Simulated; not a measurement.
**C2H4SSi: rigid scan of one bond length from a Python script**

Aim: a rigid scan of one bond length, for C2H4SSi, run from a script. SMILES: C#C[SiH2]S.

Program: an electronic-structure code, driven from Python. Level of theory: B3LYP+D4/def2-SVP. These are calculated values, not measurements.

## Step 1: The system

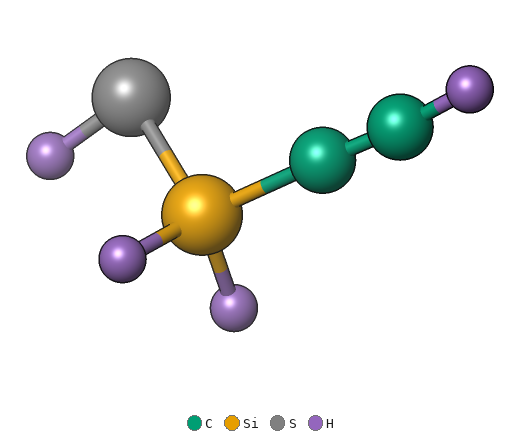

The starting structure, viewed from a chosen angle; carbon teal, silicon amber, sulfur grey, hydrogen purple.

No structure file is read: the coordinates are typed or built in the script.

## Step 2: Script

File scan_c2h4ssi.py:

```python
"""Stretching a bond of C2H4SSi, the rest held rigid."""

import logging
import sys
import warnings

import dft as az
from ase import Atoms
import matplotlib.pyplot as plt
import numpy as np

logging.basicConfig(stream=sys.stdout, format="%(name)s: %(message)s")
log = logging.getLogger("calc")
log.setLevel(logging.INFO)

BASIS_SET = "def2-SVP"
XC = "b3lyp"
VDW = "d4"

warnings.simplefilter("ignore", az.DeckWarning)

atoms = Atoms(["C", "C", "Si", "S", "H", "H", "H", "H"], positions=[
    (0.2212, 1.7736, -1.5766),
    (0.1956, 0.979, -0.7277),
    (0.2022, -0.3201, 0.5943),
    (-1.2038, -1.7682, 0.1825),
    (0.1466, 2.551, -2.3733),
    (-0.0459, 0.2769, 1.9422),
    (1.5719, -1.0146, 0.6574),
    (-0.9956, -2.5346, 1.2453),
])
system = az.Crystal.molecule_from_ase(atoms)

symbols = [site.symbol for site in system.cartesian_sites]
start = np.array([site.position_ang for site in system.cartesian_sites])
axis = (start[6] - start[2]) / np.linalg.norm(start[6] - start[2])
moving = [6]
lengths, energies = [1.31, 1.41, 1.54, 1.69, 1.92, 2.31, 2.77, 3.38], []
for length in lengths:
    xyz = start.copy()
    xyz[moving] += (length - np.linalg.norm(start[6] - start[2])) * axis
    point = az.Crystal.molecule()
    for symbol, place in zip(symbols, xyz):
        point = point.atom(symbol, place.tolist())
    model = (
        point.calculation()
        .basis(gaussian=BASIS_SET)
        .functional(XC, dispersion=VDW)
    )
    report = model.run(threads=1, pin="off").report
    energies.append(report["free_energy_ev"])
    log.info(f"r = {length:6.3f} A  E = {energies[-1]:.5f} eV  <S^2> = {abs(report['mean_field']['state']['spin_squared']):.3f}")

print("energy above the lowest point (eV):", [round(e - min(energies), 3) for e in energies])
plt.figure(figsize=(4.5, 3))
plt.plot(lengths, np.array(energies) - min(energies), "o-")
plt.xlabel("bond length (A)")
plt.ylabel("E - E(min) (eV)")
plt.tight_layout()
plt.savefig("scan.png", dpi=100)
```

## Step 3: Running it

On the command line:

```sh
$ python scan_c2h4ssi.py
```

Log:

```text
calc: r =  1.310 A  E = -20844.16490 eV  <S^2> = 0.000
calc: r =  1.410 A  E = -20844.48275 eV  <S^2> = 0.000
calc: r =  1.540 A  E = -20844.53133 eV  <S^2> = 0.000
calc: r =  1.690 A  E = -20844.29666 eV  <S^2> = 0.000
calc: r =  1.920 A  E = -20843.70042 eV  <S^2> = 0.000
calc: r =  2.310 A  E = -20842.49577 eV  <S^2> = 0.000
calc: r =  2.770 A  E = -20841.32230 eV  <S^2> = 0.000
calc: r =  3.380 A  E = -20840.27595 eV  <S^2> = 0.000
energy above the lowest point (eV): [0.366, 0.049, 0.0, 0.235, 0.831, 2.036, 3.209, 4.255]
```

Run time: 33 s. Hardware: 1 thread of Arm Neoverse N1, shared host; peak memory 0.26 GiB.

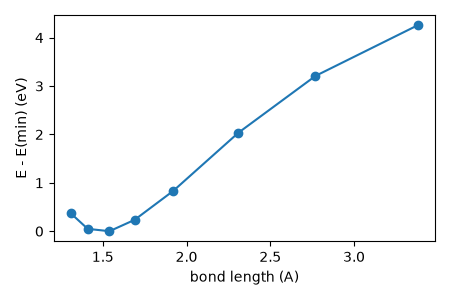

scan.png, as the script drew it.

## Step 4: Run by run

One row for each of the 8 runs:

| run | distance (Å) | energy from run 3 (eV) | SCF cycles | CPU time (s) |
| --- | --- | --- | --- | --- |
| 1 | 1.31 | 0.3664 | 16 | 3.7 |
| 2 | 1.41 | 0.0486 | 15 | 3.8 |
| 3 | 1.54 | 0.0000 | 16 | 3.9 |
| 4 | 1.69 | 0.2347 | 16 | 3.7 |
| 5 | 1.92 | 0.8309 | 17 | 3.7 |
| 6 | 2.31 | 2.0356 | 17 | 3.6 |
| 7 | 2.77 | 3.2090 | 18 | 3.7 |
| 8 | 3.38 | 4.2554 | 21 | 4.2 |

## Step 5: Outcome

| quantity | value |
| --- | --- |
| runs compared | 8 |
| range of energy | 4.255 eV |
| lowest point, distance (Å) | 1.54 |

In words: The curve has its lowest point inside the range, at 1.54. The ends stand 0.366 and 4.26 eV above it. The distance scanned is the script's pair 2, 6. Notes:
- The rest of the molecule is held rigid at a force-field or estimated start geometry, and the basis set is modest; single-reference methods fail as a bond breaks.
- b3lyp holds the VWN-RPA fit, as in Gaussian; the form of ORCA and Turbomole is b3lyp5.
- The orbitals are restricted, so S² is zero by construction.
- Toward dissociation an unrestricted state can lie under the restricted one, by tenths of an eV for polar bonds under a functional and by 1 to 2 eV or more for others.
